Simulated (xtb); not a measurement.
Geometry relaxation, with input and output: C3H6CuNS (part 1 of 3)

The run: geometry relaxation of C3H6CuNS (Cu(NCMe)(SMe)). Method and program: GFN2-xTB (xtb 6.7.1).

The geometry comes from this level: GFN2-xTB.

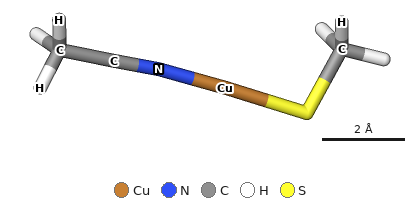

Figure 1. The starting structure (stick view, seen at a tilt). Sticks mark near contacts. Bond lengths as drawn: Cu–N 1.74 Å, Cu–S 2.15 Å, C–C 1.43 Å, C–H 1.09 Å, C–N 1.15 Å and C–S 1.83 Å.

The input (start.xyz)
```
12
C3H6CuNS
Cu     0.210180    -0.539480    -0.815950
N      0.187170    -0.505850     0.919220
C      0.235420    -0.567810     2.071460
C      0.282790    -0.627600     3.494520
H      0.810390    -1.531120     3.801700
H     -0.729550    -0.648370     3.899720
H      0.808780     0.244300     3.884730
S      0.272730    -0.635040    -2.958520
C     -0.420340     0.972820    -3.487610
H     -1.441250     1.071630    -3.127720
H     -0.410760     0.982290    -4.574180
H      0.194440     1.784240    -3.107380
```

File .CHRG
```
0
```

File .UHF
```
0
```

Run on 1 thread of Intel Xeon @ 2.50GHz (Skylake/Cascade Lake), 64 GiB of memory available, shared host.

Command:
```bash
xtb start.xyz --ohess vtight --gfn 2 | tee xtb.out
```

The program's output
```
* xtb version 6.7.1
   ID    Z sym.   atoms
    1   29 Cu     1
    2    7 N      2
    3    6 C      3, 4, 9
    4    1 H      5-7, 10-12
    5   16 S      8

           -------------------------------------------------
          |                Calculation Setup                |
           -------------------------------------------------

          program call               : xtb start.xyz --ohess vtight --gfn 2
          coordinate file            : start.xyz
          omp threads                :                     1

           -------------------------------------------------
          |                 G F N 2 - x T B                 |
           -------------------------------------------------

      * Hamiltonian:
        H0-scaling (s, p, d)           1.850000    2.230000    2.230000
        zeta-weighting                 0.500000
      * Dispersion:
        s8                             2.700000
        a1                             0.520000
        a2                             5.000000
        s9                             5.000000
      * Repulsion:
        kExp                           1.500000    1.000000
        rExp                           1.000000
      * Coulomb:
        alpha                          2.000000
        third order                    shell-resolved
        anisotropic                    true
        a3                             3.000000
        a5                             4.000000
        cn-shift                       1.200000
        cn-exp                         4.000000
        max-rad                        5.000000

          ...................................................
          :                      SETUP                      :
          :.................................................:
          :  # basis functions                  42          :
          :  # atomic orbitals                  40          :
          :  # shells                           20          :
          :  # electrons                        40          :
          :  max. iterations                   250          :
          :  Hamiltonian                  GFN2-xTB          :
          :  restarted?                      false          :
          :  GBSA solvation                  false          :
          :  PC potential                    false          :
          :  electronic temp.          300.0000000     K    :
          :  accuracy                    1.0000000          :
          :  -> integral cutoff          0.2500000E+02      :
          :  -> integral neglect         0.1000000E-07      :
          :  -> SCF convergence          0.1000000E-05 Eh   :
          :  -> wf. convergence          0.1000000E-03 e    :
          :  Broyden damping             0.4000000          :
          :  net charge                          0          :
          :  unpaired electrons                  0          :
          ...................................................

 iter      E             dE          RMSdq      gap      omega  full diag
   1    -19.6774544 -0.196775E+02  0.677E+00    5.47       0.0  T
   2    -19.7570448 -0.795904E-01  0.353E+00    2.41       1.0  T
   3    -19.7587806 -0.173584E-02  0.137E+00    0.86       1.0  T
   4    -19.7657076 -0.692696E-02  0.850E-01    1.35       1.0  T
   5    -19.7657202 -0.126299E-04  0.521E-01    1.11       1.0  T
   6    -19.7658783 -0.158092E-03  0.289E-01    1.33       1.0  T
   7    -19.7655166  0.361653E-03  0.281E-01    1.19       1.0  T
   8    -19.7661122 -0.595534E-03  0.105E-01    1.27       1.0  T
   9    -19.7661272 -0.150560E-04  0.317E-02    1.30       1.0  T
  10    -19.7661248  0.246697E-05  0.218E-02    1.29       1.3  T
  11    -19.7661282 -0.347281E-05  0.515E-03    1.30       5.6  T
  12    -19.7661284 -0.189624E-06  0.220E-03    1.30      13.1  T
  13    -19.7661285 -0.276995E-07  0.767E-04    1.30      37.6  T
  14    -19.7661285 -0.231589E-08  0.212E-04    1.30     136.4  T

   *** convergence criteria satisfied after 14 iterations ***

         #    Occupation            Energy/Eh            Energy/eV
      -------------------------------------------------------------
         1        2.0000           -0.7080222             -19.2663
       ...           ...                  ...                  ...
        14        2.0000           -0.3703304             -10.0772
        15        2.0000           -0.3677614             -10.0073
        16        2.0000           -0.3610341              -9.8242
        17        2.0000           -0.3594857              -9.7821
        18        2.0000           -0.3591402              -9.7727
        19        2.0000           -0.3467111              -9.4345
        20        2.0000           -0.3131524              -8.5213 (HOMO)
        21                         -0.2654055              -7.2220 (LUMO)
        22                         -0.2639312              -7.1819
        23                         -0.1381486              -3.7592
        24                         -0.0316701              -0.8618
        25                         -0.0228261              -0.6211
       ...                                ...                  ...
        40                          1.1802015              32.1149
      -------------------------------------------------------------
                  HL-Gap            0.0477469 Eh            1.2993 eV
             Fermi-level           -0.2893699 Eh           -7.8742 eV

 SCC (total)                   0 d,  0 h,  0 min,  0.012 sec
 SCC setup                      ...        0 min,  0.000 sec (  0.739%)
 Dispersion                     ...        0 min,  0.000 sec (  0.495%)
 classical contributions        ...        0 min,  0.000 sec (  0.165%)
 integral evaluation            ...        0 min,  0.002 sec ( 13.506%)
 iterations                     ...        0 min,  0.007 sec ( 57.483%)
 molecular gradient             ...        0 min,  0.003 sec ( 26.791%)
 printout                       ...        0 min,  0.000 sec (  0.733%)

         :::::::::::::::::::::::::::::::::::::::::::::::::::::
         ::                     SUMMARY                     ::
         :::::::::::::::::::::::::::::::::::::::::::::::::::::
         :: total energy             -19.523319851089 Eh    ::
         :: gradient norm              0.000787698971 Eh/a0 ::
         :: HOMO-LUMO gap              1.299260180275 eV    ::
         ::.................................................::
         :: SCC energy               -19.766164418183 Eh    ::
         :: -> isotropic ES            0.029359196863 Eh    ::
         :: -> anisotropic ES          0.001196485214 Eh    ::
         :: -> anisotropic XC          0.019121894538 Eh    ::
         :: -> dispersion             -0.006638116555 Eh    ::
         :: repulsion energy           0.242844567095 Eh    ::
         :: add. restraining           0.000000000000 Eh    ::
         :: total charge              -0.000000000005 e     ::
         :::::::::::::::::::::::::::::::::::::::::::::::::::::

      -----------------------------------------------------------
     |                   =====================                   |
     |                        A N C O P T                        |
     |                   =====================                   |
     |               Approximate Normal Coordinate               |
     |                Rational Function Optimizer                |
      -----------------------------------------------------------
      -----------------------------------------------------------
     |                   =====================                   |
     |                        A N C O P T                        |
     |                   =====================                   |
     |               Approximate Normal Coordinate               |
     |                Rational Function Optimizer                |
      -----------------------------------------------------------

          ...................................................
          :                      SETUP                      :
          :.................................................:
          :   optimization level         verytight          :
          :   max. optcycles                   240          :
          :   ANC micro-cycles                  20          :
          :   degrees of freedom                30          :
          :.................................................:
          :   RF solver                   davidson          :
          :   write xtbopt.log                true          :
          :   linear?                        false          :
          :   energy convergence         0.1000000E-06 Eh   :
          :   grad. convergence          0.2000000E-03 Eh/α :
          :   maxmium RF displ.          1.0000000          :
          :   Hlow (freq-cutoff)         0.1000000E-01      :
          :   Hmax (freq-cutoff)         5.0000000          :
          :   S6 in model hess.         20.0000000          :
          ...................................................

generating ANC from exact Hessian ...
Using Lindh-Hessian (1995)
 Shifting diagonal of input Hessian by    9.4740665582474116E-003
 Lowest  eigenvalues of input Hessian
    0.000000    0.000000    0.000000    0.000000    0.000000    0.000000
    0.010000    0.010428    0.010660    0.010949    0.012043    0.014721
    0.015424    0.045235    0.050909    0.069306    0.092238    0.115797
 Highest eigenvalues
    1.107793    1.111329    1.116676    1.215558    1.233282    2.778713

........................................................................
.............................. CYCLE    1 ..............................
........................................................................

 iter      E             dE          RMSdq      gap      omega  full diag
   1    -19.7661285 -0.197661E+02  0.120E-04    1.30       0.0  T
   2    -19.7661285  0.221512E-10  0.994E-05    1.30     290.4  T
   3    -19.7661285 -0.978844E-10  0.569E-05    1.30     507.4  T
     SCC iter.                  ...        0 min,  0.002 sec
     gradient                   ...        0 min,  0.003 sec
 * total energy  :   -19.5233199 Eh     change       -0.1028830E-09 Eh
   gradient norm :     0.0007890 Eh/α   predicted     0.0000000E+00 (-100.00%)
   displ. norm   :     0.0074678 α      lambda       -0.1511463E-05
   maximum displ.:     0.0039176 α      in ANC's #1, #8, #6, ...

........................................................................
.............................. CYCLE    2 ..............................
........................................................................

 iter      E             dE          RMSdq      gap      omega  full diag
   1    -19.7659491 -0.197659E+02  0.134E-02    1.30       0.0  T
   2    -19.7659491 -0.332226E-07  0.829E-03    1.30       3.5  T
   3    -19.7659489  0.183375E-06  0.491E-03    1.30       5.9  T
   4    -19.7659491 -0.206020E-06  0.231E-03    1.30      12.5  T
   5    -19.7659491 -0.121065E-07  0.156E-03    1.30      18.5  T
   6    -19.7659491 -0.218354E-08  0.357E-04    1.30      80.9  T
   7    -19.7659491 -0.560085E-10  0.182E-04    1.30     158.6  T
     SCC iter.                  ...        0 min,  0.003 sec
     gradient                   ...        0 min,  0.003 sec
 * total energy  :   -19.5233206 Eh     change       -0.7710452E-06 Eh
   gradient norm :     0.0003924 Eh/α   predicted    -0.7554471E-06 (  -2.02%)
   displ. norm   :     0.0057349 α      lambda       -0.4769558E-06
   maximum displ.:     0.0048392 α      in ANC's #6, #2, #3, ...

........................................................................
.............................. CYCLE    3 ..............................
........................................................................

 iter      E             dE          RMSdq      gap      omega  full diag
   1    -19.7660188 -0.197660E+02  0.107E-02    1.30       0.0  T
   2    -19.7660188 -0.199356E-07  0.601E-03    1.30       4.8  T
   3    -19.7660188 -0.880171E-09  0.116E-03    1.30      24.8  T
   4    -19.7660188 -0.232564E-08  0.922E-04    1.30      31.3  T
   5    -19.7660188 -0.460795E-08  0.524E-04    1.30      55.1  T
     SCC iter.                  ...        0 min,  0.003 sec
     gradient                   ...        0 min,  0.003 sec
 * total energy  :   -19.5233207 Eh     change       -0.9504305E-07 Eh
   gradient norm :     0.0002073 Eh/α   predicted    -0.2396486E-06 ( 152.15%)
   displ. norm   :     0.0040087 α      lambda       -0.3379164E-06
   maximum displ.:     0.0024548 α      in ANC's #6, #7, #1, ...

........................................................................
.............................. CYCLE    4 ..............................
........................................................................
```

The xtb run behind this (12 atoms in its input) took 0.71 s of wall time on one thread of Intel Xeon Platinum 8259CL (Skylake/Cascade Lake). The machine was shared with other jobs.
